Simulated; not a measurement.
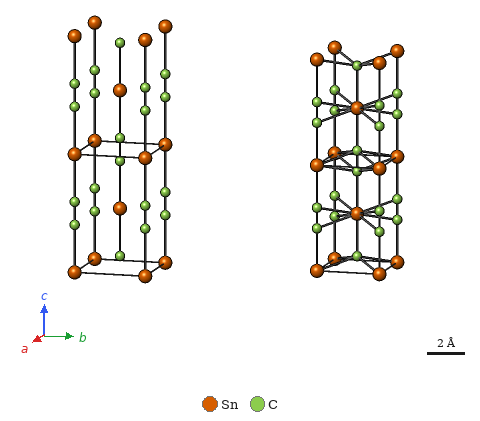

Two geometries of a crystal of SnC$_{2}$ (a generated structure, set up in I4/mmm) (coarse preliminary run), drawn at one scale. One is the start of a relaxation, the other its converged end. A ball-and-stick model of the conventional cell (2 times the calculation's cell), repeated 1 × 1 × 2 with one cell outlined, seen slightly off an axis. Lengths and directions refer to the drawn axes.

All numbers below come from DFT PBEsol, scalar-relativistic, plane waves, PAW. Settings: plane-wave cutoff 420 eV; k-point mesh 8 × 8 × 8; occupations gaussian; smearing width 0.1 eV; no spin polarisation; cell and atoms relaxed; force threshold 0.05 eV/Å; at most 80 steps.

### Which geometry has the lower energy?

The left one is the relaxed one. The energy falls by 670 meV per atom in 5 accepted moves (7 points after the start). Largest force component: 14 eV/Å at the start, 0.042 eV/Å at the end. The pressure goes from 55.48 to 0.43 GPa. The SCF was repeated twice at an unchanged geometry on a basis and grid sized afresh for the cell, which shifted the energy by 31.9 meV per atom at most. The atoms keep their places relative to the cell (all moves are under 0.005 Å). Cell: a = b 3.519 → 3.974 Å (+12.9 %), c 5.826 → 6.517 Å (+11.8 %). Volume +42.6 %. Among the contacts that change: C–Sn 2.553 → 2.880 Å, C–Sn 2.343 → 2.624 Å, C–C 1.141 → 1.269 Å. The space group stays I4/mmm (No. 139). The run took of the order of 20 core-seconds on a shared host.
